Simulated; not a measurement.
## Nudged elastic band, with input and output: C₂H₄BSi (charge +1)

The run: nudged elastic band of C₂H₄BSi, charge +1. Method and program: RKS PBE-D4/cc-pVDZ.

It belongs to a series of runs on one base structure; here: band between the two ends. Figures and captions count atoms from 1; the log counts them from 0 in places.

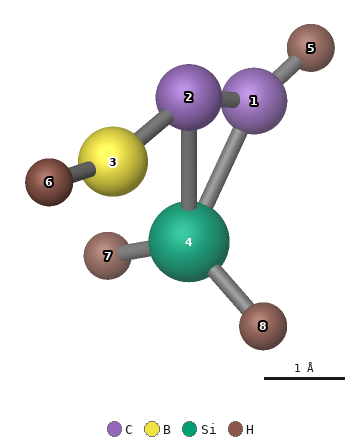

*The input geometry (ball-and-stick view, seen at a tilt; atoms are numbered from 1 in the order of the input).*

The input:
```yaml
crystal:
  periodic: [false, false, false]
  atoms:
    - { symbol: C, position_ang: [0.371915, 0.66418, -1.172133] }
    - { symbol: C, position_ang: [-0.027507, 1.107445, 0.002749] }
    - { symbol: B, position_ang: [-0.446979, 0.647351, 1.302981] }
    - { symbol: Si, position_ang: [0.072825, -0.955597, -0.149691] }
    - { symbol: H, position_ang: [0.681883, 1.082327, -2.140368] }
    - { symbol: H, position_ang: [-0.822239, 0.735866, 2.429619] }
    - { symbol: H, position_ang: [-1.173274, -1.671196, -0.55308] }
    - { symbol: H, position_ang: [1.343376, -1.610376, 0.279913] }
total_charge: 1
basis:
  gaussian: { orbitals: cc-pVDZ }
hamiltonian:
  xc: pbe
  dispersion: d4
neb:
  order_check: false
  images: 7
  f_tol: 0.05
  max_iterations: 60
  initial_path: idpp
  final_atoms:
    - { symbol: C, position_ang: [0.37184599, 0.66411458, -1.17158735] }
    - { symbol: C, position_ang: [-0.02839605, 1.10783543, 0.00293849] }
    - { symbol: B, position_ang: [-0.44760264, 0.64756266, 1.3034099] }
    - { symbol: Si, position_ang: [0.07288342, -0.95583629, -0.14979958] }
    - { symbol: H, position_ang: [0.68242489, 1.08120741, -2.14003078] }
    - { symbol: H, position_ang: [-0.82254314, 0.73704919, 2.430344] }
    - { symbol: H, position_ang: [1.34367458, -1.61003933, 0.27964186] }
    - { symbol: H, position_ang: [-1.17228705, -1.67189364, -0.55492654] }
```

Hardware: 1 thread of Intel Xeon (Sapphire Rapids), 10 GiB of memory available, shared host.

Command:
```bash
dft run input.yaml --threads 1 --pin off --max-ram 2048MiB --backend cpu --events-out ev --progress --plain --runs-dir out
```

Output:
```
Engine: dft, x86_64-unknown-linux-gnu
Functional definition: PBE
  parameter kappa = 0.804
  parameter beta = 0.06672455060314922
  exchange = pbe_x(kappa = kappa, mu = beta*pi^2/3)
  correlation = pbe_c(beta = beta)
984 factors; their error is unknown
mean field evaluation 1: about -10662.6515 eV, gradient 6.4e1 eV
mean field evaluation 2: about -10612.1409 eV, gradient 1.3e2 eV
mean field evaluation 4: about -10671.6121 eV, gradient 3.1e1 eV
mean field evaluation 8: about -10674.4596 eV, gradient 7.9e-2 eV
mean field evaluation 16: about -10674.4276 eV, gradient 5.9e-5 eV
mean field -10674.42763869 eV, -392.2779803351 hartree, gradient 5.9e-5 eV, S^2 0.000000; 0 other end points of the search recorded, 0 dependent functions left out
the calculation of the forces begins
reference -10674.42767302 eV, -392.2779815965 hartree; 17, 17 occupied and 63, 63 virtual orbitals, 984 factors
984 factors; their error is unknown
mean field evaluation 32: about -10674.4276 eV, gradient 6.0e-5 eV
mean field -10674.42763610 eV, -392.2779802397 hartree, gradient 6.0e-5 eV, S^2 0.000000; 0 other end points of the search recorded, 0 dependent functions left out
[... from here on the field's lines of each further geometry are left out, up to the last ...]
NEB iter   1: max|band force component| = 2.131e0 eV/Å  barrier→ = 3.0260 eV  barrier← = 3.0260 eV  Δτ_max = 0.0982 Å  (300 SCF iters)
NEB iter   2: max|band force component| = 1.310e0 eV/Å  barrier→ = 2.8091 eV  barrier← = 2.8091 eV  Δτ_max = 0.1940 Å  (203 SCF iters)
NEB iter   3: max|band force component| = 1.874e0 eV/Å  barrier→ = 2.3059 eV  barrier← = 2.3059 eV  Δτ_max = 0.0992 Å  (233 SCF iters)
NEB iter   4: max|band force component| = 1.762e0 eV/Å  barrier→ = 2.0265 eV  barrier← = 2.0265 eV  Δτ_max = 0.1053 Å  (212 SCF iters)
NEB iter   5: max|band force component| = 1.417e0 eV/Å  barrier→ = 1.7212 eV  barrier← = 1.7212 eV  Δτ_max = 0.0993 Å  (214 SCF iters)
NEB iter   6: max|band force component| = 8.986e-1 eV/Å  barrier→ = 1.5233 eV  barrier← = 1.5233 eV  Δτ_max = 0.1985 Å  (208 SCF iters)
NEB iter   7: max|band force component| = 5.618e-1 eV/Å  barrier→ = 1.3746 eV  barrier← = 1.3746 eV  Δτ_max = 0.1976 Å  (217 SCF iters)
NEB iter   8: max|band force component| = 4.657e-1 eV/Å  barrier→ = 1.2968 eV  barrier← = 1.2968 eV  CI = image 4  Δτ_max = 0.1971 Å  (204 SCF iters)
NEB iter   9: max|band force component| = 8.576e-1 eV/Å  barrier→ = 1.2515 eV  barrier← = 1.2515 eV  CI = image 4  Δτ_max = 0.1016 Å  (212 SCF iters)
NEB iter  10: max|band force component| = 3.296e-1 eV/Å  barrier→ = 1.2358 eV  barrier← = 1.2358 eV  CI = image 4  Δτ_max = 0.1715 Å  (209 SCF iters)
NEB iter  11: max|band force component| = 5.666e-1 eV/Å  barrier→ = 1.2638 eV  barrier← = 1.2638 eV  CI = image 4  Δτ_max = 0.0874 Å  (221 SCF iters)
NEB iter  12: max|band force component| = 1.837e-1 eV/Å  barrier→ = 1.2290 eV  barrier← = 1.2290 eV  CI = image 4  Δτ_max = 0.0298 Å  (216 SCF iters)
the calculation of the forces begins
reference -10674.13215278 eV, -392.2671214282 hartree; 17, 17 occupied and 63, 63 virtual orbitals, 984 factors
984 factors; their error is unknown
mean field evaluation 928: about -10671.9341 eV, gradient 4.4e0 eV
mean field -10673.19416872 eV, -392.2326511496 hartree, gradient 2.5e-5 eV, S^2 0.000000; 2 other end points of the search recorded, 0 dependent functions left out
the calculation of the forces begins
reference -10673.19420701 eV, -392.2326525567 hartree; 17, 17 occupied and 63, 63 virtual orbitals, 984 factors
NEB iter  13: max|band force component| = 4.735e-2 eV/Å  barrier→ = 1.2252 eV  barrier← = 1.2252 eV  CI = image 4  Δτ_max = 0.0000 Å  (448 SCF iters)
```

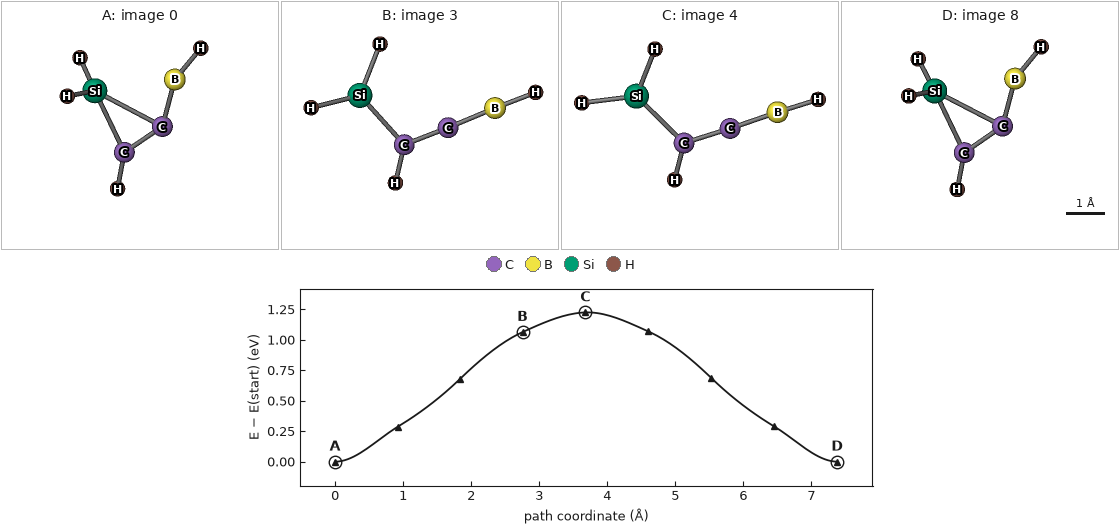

*Images of the last band (counted from 0; ball-and-stick, seen at a tilt) above the energy along the path; the line is a cubic interpolation that uses the forces.*

The highest image is number 4, 1.225 eV above the start and 1.225 eV above the end (the climbing image); start and end have the same energy. The path is 7.38 Å long. The band converged in 13 iterations.

```
Total energy: -10673.34028527 eV, -392.2380208338 hartree
Atom 0 at     0.640406     0.443270    -0.489964 Å, force     0.032998    -0.029567    -0.004407 eV/Å
Atom 1 at    -0.365681     0.934595     0.251548 Å, force     0.011451    -0.026037     0.018126 eV/Å
Atom 2 at    -1.421935     1.411159     1.034214 Å, force    -0.011499     0.047359    -0.003784 eV/Å
Atom 3 at     0.695372    -1.397308    -0.514691 Å, force    -0.011131     0.033326     0.016379 eV/Å
Atom 4 at     1.390257     1.065215    -1.020042 Å, force    -0.013907    -0.005623    -0.025553 eV/Å
Atom 5 at    -2.308947     1.848469     1.689232 Å, force    -0.004705    -0.027138     0.009092 eV/Å
Atom 6 at    -0.363061    -2.089911     0.286038 Å, force    -0.010161     0.003627    -0.019821 eV/Å
Atom 7 at     1.733588    -2.215488    -1.236345 Å, force     0.006955     0.004054     0.009970 eV/Å
Dipole moment:     0.084266    -0.401577    -0.057460 e Å
this run last wrote the band of iteration 13 to [file]
```

The last band as extended XYZ (Å, eV, eV/Å):
```
8
Properties=species:S:1:pos:R:3:forces:R:3 image=0 energy=-10674.56544
C     0.3719    0.6642   -1.1721    0.0024  -0.0037  -0.0081
C    -0.0275    1.1074    0.0027   -0.0027   0.0056   0.0061
B    -0.4470    0.6474    1.3030   -0.0005   0.0007   0.0035
Si    0.0728   -0.9556   -0.1497   -0.0001  -0.0003   0.0005
H     0.6819    1.0823   -2.1404    0.0000  -0.0016   0.0015
H    -0.8222    0.7359    2.4296    0.0003  -0.0005  -0.0012
H    -1.1733   -1.6712   -0.5531   -0.0002  -0.0003  -0.0013
H     1.3434   -1.6104    0.2799    0.0008   0.0000  -0.0011
8
Properties=species:S:1:pos:R:3:forces:R:3 image=1 energy=-10674.27920
C     0.4463    0.5802   -1.0904    0.0191   0.0036  -0.0671
C     0.0026    0.8742    0.1340    0.0128   0.0463  -0.0465
B    -0.6625    0.9720    1.3673    0.0507  -0.0739  -0.0238
Si    0.2471   -1.1201   -0.3686   -0.0252   0.0691   0.0781
H     0.7772    1.2211   -1.9221   -0.0288  -0.0090  -0.0873
H    -1.2767    1.1390    2.3710    0.0707  -0.1467   0.0304
H    -1.0416   -1.8504   -0.5226   -0.0464   0.0343  -0.0907
H     1.5078   -1.8159    0.0313   -0.0530   0.0761   0.2071
8
Properties=species:S:1:pos:R:3:forces:R:3 image=2 energy=-10673.88490
C     0.4799    0.5360   -0.9356    0.0012   0.0461  -0.1179
C    -0.0763    0.7280    0.2702    0.1007  -0.1351  -0.0205
B    -0.9017    1.1746    1.3241    0.1054  -0.0597   0.0109
Si    0.4015   -1.2460   -0.4999   -0.0592   0.0939   0.1321
H     0.9560    1.2470   -1.6298   -0.1062   0.0683  -0.1386
H    -1.6762    1.5191    2.1609    0.0990  -0.1252   0.0125
H    -0.8830   -1.9752   -0.3354   -0.1245   0.0081  -0.2278
H     1.6999   -1.9837   -0.3545   -0.0164   0.1035   0.3494
8
Properties=species:S:1:pos:R:3:forces:R:3 image=3 energy=-10673.50096
C     0.5470    0.4956   -0.7268   -0.0289   0.0590  -0.0401
C    -0.2446    0.8770    0.2775    0.0340  -0.0537  -0.0285
B    -1.1900    1.2924    1.2283    0.0453  -0.0052   0.0204
Si    0.5310   -1.3522   -0.6477   -0.0376  -0.0196  -0.0002
H     1.2440    1.1335   -1.3018   -0.0315   0.0154  -0.0610
H    -2.0129    1.6923    1.9854    0.0437  -0.0610   0.0321
H    -0.6756   -1.9895   -0.0386   -0.0711   0.0383  -0.0993
H     1.8011   -2.1491   -0.7763    0.0461   0.0267   0.1766
8
Properties=species:S:1:pos:R:3:forces:R:3 image=4 energy=-10673.34025
C     0.6404    0.4433   -0.4900    0.0330  -0.0296  -0.0044
C    -0.3657    0.9346    0.2515    0.0115  -0.0260   0.0181
B    -1.4219    1.4112    1.0342   -0.0115   0.0474  -0.0038
Si    0.6954   -1.3973   -0.5147   -0.0111   0.0333   0.0164
H     1.3903    1.0652   -1.0200   -0.0139  -0.0056  -0.0256
H    -2.3089    1.8485    1.6892   -0.0047  -0.0271   0.0091
H    -0.3631   -2.0899    0.2860   -0.0102   0.0036  -0.0198
H     1.7336   -2.2155   -1.2363    0.0070   0.0041   0.0100
8
Properties=species:S:1:pos:R:3:forces:R:3 image=5 energy=-10673.49589
C     0.8488    0.4979   -0.3110    0.0716   0.0051   0.0427
C    -0.3466    0.8734    0.1458   -0.0042  -0.0146  -0.0189
B    -1.5381    1.2945    0.7566   -0.0076  -0.0133  -0.0519
Si    0.7877   -1.3518   -0.3021    0.0039   0.0077   0.0434
H     1.6027    1.1369   -0.8073    0.0427   0.0220   0.0406
H    -2.5106    1.6940    1.3086   -0.0181  -0.0585  -0.0460
H    -0.1542   -1.9861    0.6685    0.0646   0.0337   0.0996
H     1.3104   -2.1587   -1.4591   -0.1529   0.0179  -0.1095
8
Properties=species:S:1:pos:R:3:forces:R:3 image=6 energy=-10673.87835
C     1.0305    0.5408   -0.1810    0.1164   0.0380   0.0327
C    -0.2886    0.7201   -0.0122    0.0658  -0.1184  -0.0993
B    -1.5416    1.1724    0.4532   -0.0041  -0.0625  -0.1060
Si    0.6069   -1.2448   -0.2225   -0.1354   0.0842   0.0320
H     1.8280    1.2572   -0.4357    0.0974   0.0723   0.1461
H    -2.5753    1.5173    0.9341    0.0219  -0.1232  -0.0911
H     0.0678   -1.9682    0.9585    0.1806   0.0100   0.1891
H     0.8723   -1.9948   -1.4942   -0.3426   0.0996  -0.1034
8
Properties=species:S:1:pos:R:3:forces:R:3 image=7 energy=-10674.27650
C     1.1688    0.5862   -0.1025    0.0764   0.0237  -0.0005
C    -0.1352    0.8692   -0.0509    0.0687   0.0435  -0.0022
B    -1.5111    0.9663    0.2113    0.0150  -0.0674  -0.0333
Si    0.4367   -1.1197   -0.1141   -0.0908   0.0458   0.0023
H     2.0551    1.2351   -0.1748    0.0773  -0.0065   0.0551
H    -2.6538    1.1310    0.4940   -0.0064  -0.1487  -0.0761
H     0.2003   -1.8409    1.1674    0.0723   0.0374   0.0691
H     0.4392   -1.8273   -1.4303   -0.2125   0.0721  -0.0144
8
Properties=species:S:1:pos:R:3:forces:R:3 image=8 energy=-10674.56543
C     0.3722    0.6643   -1.1714    0.0015  -0.0021  -0.0066
C    -0.0287    1.1078    0.0030   -0.0010  -0.0042   0.0044
B    -0.4485    0.6474    1.3032   -0.0011   0.0007   0.0030
Si    0.0733   -0.9558   -0.1498   -0.0014   0.0072   0.0046
H     0.6832    1.0815   -2.1396    0.0000   0.0018   0.0014
H    -0.8240    0.7367    2.4300    0.0020  -0.0020  -0.0072
H     1.3440   -1.6096    0.2802    0.0021  -0.0008   0.0003
H    -1.1715   -1.6722   -0.5556   -0.0021  -0.0007   0.0000
```

Key numbers:

```json
{"quantity": "outcome", "value": "converged"}
{"quantity": "highest image above the start", "value": "1.225 eV"}
{"quantity": "highest image above the end", "value": "1.225 eV"}
{"quantity": "wall time", "value": "2.3 min"}
{"quantity": "peak memory", "value": "0.13 GiB"}
```

Remarks:

Whether the highest image is a saddle point, and of what order, was not checked.
